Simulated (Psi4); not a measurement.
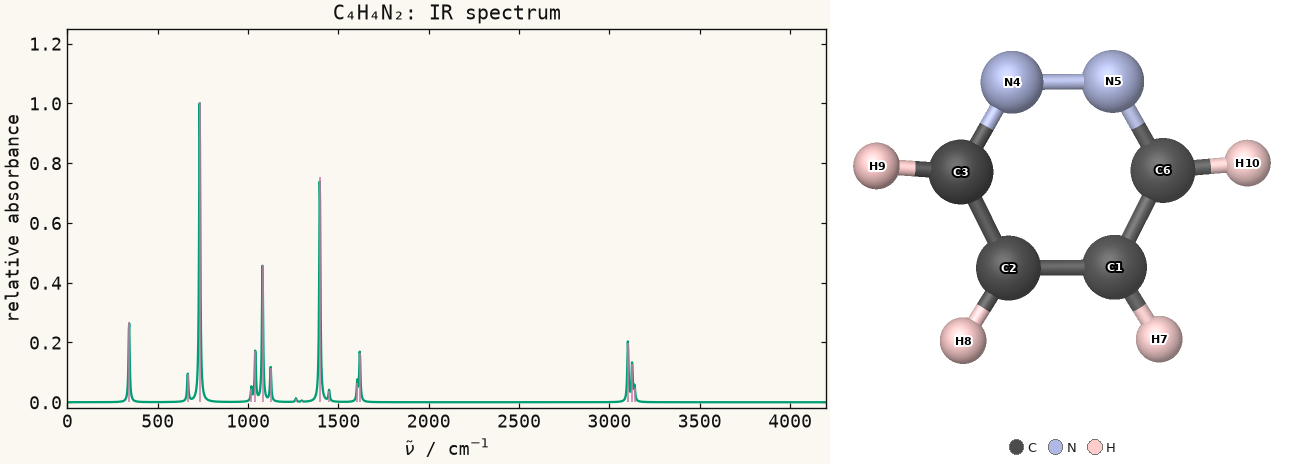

Infrared spectrum of C₄H₄N₂ (pyridazine), SMILES c1ccnnc1. Unscaled harmonic wavenumbers and double-harmonic intensities, SVWN-RPA/def2-SVP with Psi4 1.11, at a geometry relaxed at this level, isolated molecule. Lorentzian lines of 8 cm⁻¹ full width. Close modes add up in the curve.

### Which lines are the most intense?

731.8 cm⁻¹ (33.3 km/mol), 1396.7 cm⁻¹ (24.9 km/mol) and 1079.6 cm⁻¹ (15.2 km/mol).

### Which is the highest mode?

3138.8 cm⁻¹ (1.6 km/mol).

### List the modes.

| cm⁻¹ | km/mol |
| --- | --- |
| 341.3 | 8.9 |
| 344.3 | 0.0 |
| 611.0 | 0.0 |
| 665.9 | 3.1 |
| 731.8 | 33.3 |
| 770.5 | 0.0 |
| 909.5 | 0.0 |
| 956.8 | 0.0 |
| 996.7 | 0.0 |
| 1018.3 | 1.5 |
| 1039.7 | 5.7 |
| 1056.3 | 0.0 |
| 1079.6 | 15.2 |
| 1124.4 | 3.8 |
| 1264.6 | 0.4 |
| 1296.5 | 0.1 |
| 1396.7 | 24.9 |
| 1448.3 | 1.2 |
| 1604.1 | 2.1 |
| 1618.2 | 5.5 |
| 3101.9 | 6.5 |
| 3104.6 | 0.1 |
| 3125.3 | 4.2 |
| 3138.8 | 1.6 |

Caveats: double-zeta basis.

The Psi4 run behind this (10 atoms in its input) needed 2.4 min (wall time) on one thread of Intel Xeon 6975P-C (Granite Rapids). The host was shared with other jobs.
